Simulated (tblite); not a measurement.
## Run report: C4H4AlF3N2, geometry relaxation (part 1 of 2)

System: C4H4AlF3N2.
Method: GFN2-xTB geometry optimisation, gas phase (tblite 0.8.0).

It belongs to a series of runs on one base structure; here: H on C replaced by CN.

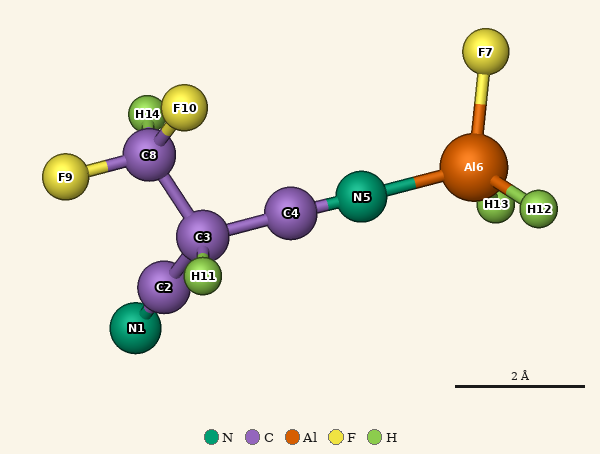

Figure 1. The structure as given in the input (ball-and-stick view, seen at a tilt; atoms are numbered from 1 in the order of the input). Sticks mark near contacts.

## Summary

```tsv
quantity	value
outcome	converged
total energy	−863.7448 eV
hardware	1 CPU thread, shared host
wall time	0.99 s
peak memory	0.18 GiB
```

## The input
```
{"job": {"kind": "relax", "xc": "GFN2-xTB", "basis": "xTB"}, "charge": 0, "multiplicity": 1}
N     -2.787700    -1.915000    -0.100400
C     -2.167200    -0.960800     0.093900
C     -1.349500     0.232500     0.365200
C      0.061900    -0.121700     0.335500
N      1.182400    -0.417900     0.336800
Al     2.986700    -0.879100     0.300400
F      3.843700     0.106900    -0.947200
C     -1.642100     1.316800    -0.684400
F     -2.983100     1.655400    -0.654900
F     -0.897100     2.441800    -0.425600
H     -1.616900     0.624700     1.368000
H      3.630100    -0.595900     1.738700
H      3.133100    -2.427900    -0.038600
H     -1.394900     0.939600    -1.709600
```

The first line tells a small driver script what to run in tblite; the rest is the geometry in Å.

Run as:
```bash
OMP_NUM_THREADS=1 python <driver script> task.json out
```

## Output
```
step      E/eV     max force
  0    -862.90787    4.031
  1    -863.10223    6.714
  2    -863.45985    1.685
  3    -863.52834    2.187
  4    -863.53216    2.393
  5    -863.58627    0.347
  6    -863.59886    0.314
  7    -863.61144    0.360
  8    -863.61685    0.214
  9    -863.62164    0.213
 10    -863.62470    0.152
 11    -863.62723    0.136
 12    -863.63010    0.175
 13    -863.63427    0.187
 14    -863.63833    0.145
 15    -863.64102    0.107
 16    -863.64231    0.076
 17    -863.64326    0.086
 18    -863.64413    0.065
 19    -863.64505    0.082
 20    -863.64600    0.083
 21    -863.64666    0.057
 22    -863.64694    0.033
 23    -863.64704    0.026
 24    -863.64714    0.021
 25    -863.64723    0.023
 26    -863.64731    0.021
 27    -863.64737    0.023
 28    -863.64745    0.031
 29    -863.64758    0.046
 30    -863.64772    0.046
 31    -863.64784    0.029
 32    -863.64792    0.027
 33    -863.64799    0.023
 34    -863.64806    0.030
 35    -863.64812    0.027
 36    -863.64816    0.018
 37    -863.64822    0.020
 38    -863.64829    0.025
 39    -863.64837    0.030
 40    -863.64844    0.024
 41    -863.64849    0.019
 42    -863.64855    0.024
 43    -863.64865    0.034
 44    -863.64879    0.040
 45    -863.64895    0.037
 46    -863.64911    0.042
 47    -863.64927    0.040
 48    -863.64947    0.040
 49    -863.64972    0.044
 50    -863.65003    0.062
 51    -863.65044    0.082
 52    -863.65105    0.096
 53    -863.65201    0.128
 54    -863.65337    0.174
 55    -863.65505    0.163
 56    -863.65679    0.236
 57    -863.65136    0.636
 58    -863.65926    0.097
 59    -863.66063    0.099
 60    -863.66748    0.187
 61    -863.67218    0.141
 62    -863.67952    0.217
 63    -863.68283    0.362
 64    -863.68825    0.387
 65    -863.69371    0.200
 66    -863.69880    0.149
 67    -863.70057    0.137
 68    -863.70287    0.170
 69    -863.70446    0.164
 70    -863.70633    0.143
 71    -863.70817    0.108
 72    -863.70989    0.236
 73    -863.71162    0.198
 74    -863.71354    0.138
 75    -863.71563    0.110
 76    -863.71701    0.103
 77    -863.71863    0.108
 78    -863.72032    0.110
 79    -863.72259    0.137
 80    -863.72475    0.095
 81    -863.72614    0.230
 82    -863.72712    0.113
 83    -863.72800    0.117
 84    -863.72833    0.169
 85    -863.72998    0.091
 86    -863.73103    0.087
 87    -863.73241    0.088
 88    -863.73355    0.114
 89    -863.73470    0.130
 90    -863.73565    0.113
 91    -863.73660    0.057
 92    -863.73713    0.049
 93    -863.73750    0.059
 94    -863.73769    0.052
 95    -863.73788    0.029
 96    -863.73807    0.037
 97    -863.73826    0.038
 98    -863.73845    0.045
 99    -863.73866    0.045
100    -863.73891    0.041
101    -863.73926    0.064
102    -863.73975    0.074
103    -863.74039    0.087
104    -863.74107    0.051
105    -863.74156    0.064
106    -863.74185    0.109
107    -863.74209    0.046
108    -863.74238    0.041
109    -863.74270    0.057
110    -863.74296    0.059
111    -863.74328    0.047
112    -863.74363    0.047
113    -863.74403    0.065
114    -863.74441    0.061
115    -863.74467    0.030
116    -863.74475    0.013
117    -863.74478    0.010
118    -863.74480    0.008
```

## Trajectory as extended XYZ (Å, eV, eV/Å), 16 of the 119 frames kept, from step=0 to step=118
```
14
Properties=species:S:1:pos:R:3:forces:R:3 step=0 energy=-862.90787
N    -2.7877   -1.9150   -0.1004    1.1060   1.8170   0.3220
C    -2.1672   -0.9608    0.0939   -0.7970  -1.5390  -0.2010
C    -1.3495    0.2325    0.3652    0.1970  -0.3180   0.2690
C     0.0619   -0.1217    0.3355    0.5710  -0.1540   0.1460
N     1.1824   -0.4179    0.3368   -2.2750   0.5220   0.0080
Al    2.9867   -0.8791    0.3004    3.9160   0.0090  -0.9560
F     3.8437    0.1069   -0.9472   -1.4470  -0.9670   1.3670
C    -1.6421    1.3168   -0.6844   -0.3700   0.7280  -0.6390
F    -2.9831    1.6554   -0.6549    1.4650  -0.2010   0.0840
F    -0.8971    2.4418   -0.4256   -0.8560  -0.9430  -0.1860
H    -1.6169    0.6247    1.3680    0.1050  -0.1090  -0.1670
H     3.6301   -0.5959    1.7387   -0.7460   0.2210  -0.3680
H     3.1331   -2.4279   -0.0386   -0.6780   0.4990  -0.0710
H    -1.3949    0.9396   -1.7096   -0.1910   0.4350   0.3940
14
Properties=species:S:1:pos:R:3:forces:R:3 step=8 energy=-863.61685
N    -2.7819   -1.8905   -0.1032   -0.0120   0.0040  -0.0040
C    -2.1501   -0.9677    0.1090    0.0510   0.0150   0.0120
C    -1.3476    0.2224    0.3709   -0.0060   0.0000  -0.0400
C     0.0527   -0.1255    0.3554    0.1940  -0.0340   0.0000
N     1.1601   -0.4100    0.3275    0.0540  -0.0110  -0.0040
Al    3.2399   -0.9360    0.2955   -0.1770   0.1050  -0.0570
F     3.7413    0.0885   -0.9030   -0.0920   0.0060   0.0130
C    -1.6441    1.3091   -0.7031    0.0690  -0.0750   0.0390
F    -2.9384    1.6575   -0.6471   -0.0520  -0.0480   0.0120
F    -0.9329    2.4131   -0.4286    0.0570   0.0430   0.0090
H    -1.6164    0.6233    1.3619    0.0210   0.0110  -0.0530
H     3.5637   -0.5481    1.7354   -0.0080   0.0900   0.1440
H     3.0570   -2.4066   -0.0693   -0.0750  -0.1310  -0.0770
H    -1.4039    0.9700   -1.7234   -0.0250   0.0250   0.0060
14
Properties=species:S:1:pos:R:3:forces:R:3 step=16 energy=-863.64231
N    -2.7786   -1.8735   -0.0999    0.0160  -0.0470  -0.0050
C    -2.1130   -0.9736    0.1063   -0.0240   0.0020  -0.0130
C    -1.3041    0.2120    0.3584   -0.0210   0.0160   0.0020
C     0.0944   -0.1286    0.3518    0.0230  -0.0150  -0.0180
N     1.1994   -0.4183    0.3288    0.0320  -0.0210   0.0300
Al    3.1849   -0.9351    0.3121   -0.0010   0.0460  -0.0590
F     3.6575    0.0951   -0.8912   -0.0200   0.0430  -0.0390
C    -1.6210    1.2981   -0.7031   -0.0170   0.0220  -0.0200
F    -2.9227    1.6194   -0.6199   -0.0440   0.0170   0.0110
F    -0.9237    2.4105   -0.4245    0.0250   0.0210  -0.0130
H    -1.5846    0.6243    1.3395    0.0460  -0.0070   0.0600
H     3.5195   -0.5070    1.7508   -0.0320  -0.0390   0.0350
H     2.9956   -2.4061   -0.0974   -0.0360  -0.0190   0.0520
H    -1.4042    0.9823   -1.7337    0.0520  -0.0190  -0.0230
14
Properties=species:S:1:pos:R:3:forces:R:3 step=24 energy=-863.64714
N    -2.7641   -1.8808   -0.1004    0.0130  -0.0120  -0.0030
C    -2.1087   -0.9729    0.1044    0.0020  -0.0090   0.0020
C    -1.2968    0.2117    0.3561   -0.0060   0.0100   0.0050
C     0.1003   -0.1341    0.3440   -0.0020  -0.0060   0.0030
N     1.2049   -0.4251    0.3399    0.0170  -0.0120  -0.0040
Al    3.1763   -0.9253    0.3042   -0.0120   0.0080  -0.0090
F     3.6295    0.1130   -0.9032   -0.0120  -0.0070   0.0080
C    -1.6164    1.2995   -0.7035   -0.0020   0.0120  -0.0070
F    -2.9191    1.6183   -0.6181   -0.0090   0.0120  -0.0130
F    -0.9200    2.4143   -0.4308    0.0140   0.0060   0.0140
H    -1.5569    0.6173    1.3464   -0.0100   0.0080   0.0160
H     3.4950   -0.5158    1.7538    0.0080   0.0040  -0.0010
H     2.9689   -2.4020   -0.0816   -0.0030   0.0010  -0.0030
H    -1.3934    0.9817   -1.7332    0.0030  -0.0140  -0.0080
14
Properties=species:S:1:pos:R:3:forces:R:3 step=31 energy=-863.64784
N    -2.7447   -1.8918   -0.1021    0.0000  -0.0070  -0.0020
C    -2.1036   -0.9746    0.1064    0.0020  -0.0060   0.0090
C    -1.2999    0.2152    0.3608   -0.0050  -0.0020  -0.0050
C     0.0974   -0.1346    0.3469   -0.0030   0.0030   0.0060
N     1.1998   -0.4346    0.3381   -0.0260   0.0080   0.0090
Al    3.1683   -0.9235    0.3033    0.0070  -0.0170  -0.0020
F     3.6143    0.1162   -0.9045   -0.0050   0.0080  -0.0070
C    -1.6145    1.3011   -0.7035    0.0130   0.0110   0.0030
F    -2.9154    1.6297   -0.6297    0.0060  -0.0220   0.0090
F    -0.9138    2.4125   -0.4267    0.0170   0.0130  -0.0090
H    -1.5594    0.6206    1.3520   -0.0120   0.0010  -0.0160
H     3.4973   -0.5135    1.7508   -0.0010   0.0030  -0.0040
H     2.9602   -2.4004   -0.0829    0.0010   0.0030   0.0000
H    -1.3867    0.9774   -1.7310    0.0060   0.0040   0.0100
14
Properties=species:S:1:pos:R:3:forces:R:3 step=39 energy=-863.64837
N    -2.7281   -1.9039   -0.1022   -0.0060   0.0070   0.0000
C    -2.1004   -0.9775    0.1068    0.0120   0.0110   0.0000
C    -1.3039    0.2176    0.3638    0.0040  -0.0070  -0.0020
C     0.0926   -0.1349    0.3563    0.0080   0.0060   0.0160
N     1.1937   -0.4394    0.3458   -0.0240   0.0070   0.0160
Al    3.1624   -0.9235    0.2991    0.0050  -0.0200   0.0010
F     3.5970    0.1210   -0.9088   -0.0040   0.0030  -0.0110
C    -1.6072    1.3036   -0.7033   -0.0020  -0.0070  -0.0020
F    -2.9083    1.6324   -0.6337    0.0050   0.0060  -0.0080
F    -0.9042    2.4141   -0.4271   -0.0060  -0.0130   0.0060
H    -1.5738    0.6257    1.3509    0.0060  -0.0100  -0.0120
H     3.4991   -0.5114    1.7441    0.0010   0.0010  -0.0020
H     2.9553   -2.4020   -0.0850    0.0040   0.0140  -0.0010
H    -1.3749    0.9778   -1.7289   -0.0020   0.0020   0.0000
14
Properties=species:S:1:pos:R:3:forces:R:3 step=47 energy=-863.64927
N    -2.7083   -1.9167   -0.1039   -0.0080  -0.0030  -0.0130
C    -2.0899   -0.9836    0.1026   -0.0100   0.0170   0.0000
C    -1.3093    0.2199    0.3661    0.0020  -0.0120   0.0160
C     0.0879   -0.1279    0.3911    0.0090  -0.0220  -0.0320
N     1.1855   -0.4450    0.3976   -0.0200   0.0110   0.0190
Al    3.1521   -0.9218    0.2869    0.0070  -0.0140   0.0200
F     3.5518    0.1275   -0.9302   -0.0120  -0.0060  -0.0020
C    -1.5948    1.3042   -0.7072    0.0070  -0.0130   0.0090
F    -2.8946    1.6421   -0.6548    0.0170   0.0000  -0.0010
F    -0.8866    2.4084   -0.4185   -0.0190   0.0030  -0.0190
H    -1.6026    0.6279    1.3459   -0.0010   0.0070   0.0070
H     3.5070   -0.5104    1.7274    0.0230   0.0060  -0.0020
H     2.9538   -2.4021   -0.0950   -0.0030   0.0220  -0.0120
H    -1.3525    0.9771   -1.7302    0.0080   0.0040   0.0110
14
Properties=species:S:1:pos:R:3:forces:R:3 step=55 energy=-863.65505
N    -2.6278   -1.9588   -0.1506   -0.0300   0.0550  -0.0030
C    -2.0670   -0.9955    0.0820   -0.0320  -0.0670  -0.0690
C    -1.3253    0.2227    0.3806    0.0210  -0.0070   0.0220
C     0.0614   -0.1385    0.5272   -0.0110   0.0470   0.0430
N     1.1445   -0.4678    0.6827    0.0250  -0.0530  -0.0520
Al    3.0880   -0.9018    0.2603    0.0370   0.1540   0.0400
F     3.2695    0.1366   -1.0214   -0.0290   0.0300   0.0580
C    -1.5230    1.2978   -0.7199    0.0240  -0.0050   0.0060
F    -2.8162    1.6638   -0.7507    0.0110  -0.0500  -0.0250
F    -0.8165    2.3947   -0.4018    0.0170   0.0070   0.0180
H    -1.6952    0.6392    1.3298   -0.0020   0.0310   0.0310
H     3.6112   -0.4862    1.6533    0.0470  -0.0430  -0.1000
H     2.9125   -2.3616   -0.1738   -0.0500  -0.0900   0.0460
H    -1.2169    0.9552   -1.7198   -0.0280  -0.0090  -0.0150
```

Hardware: one thread of Intel Xeon Platinum 8375C. The machine was shared with other jobs.
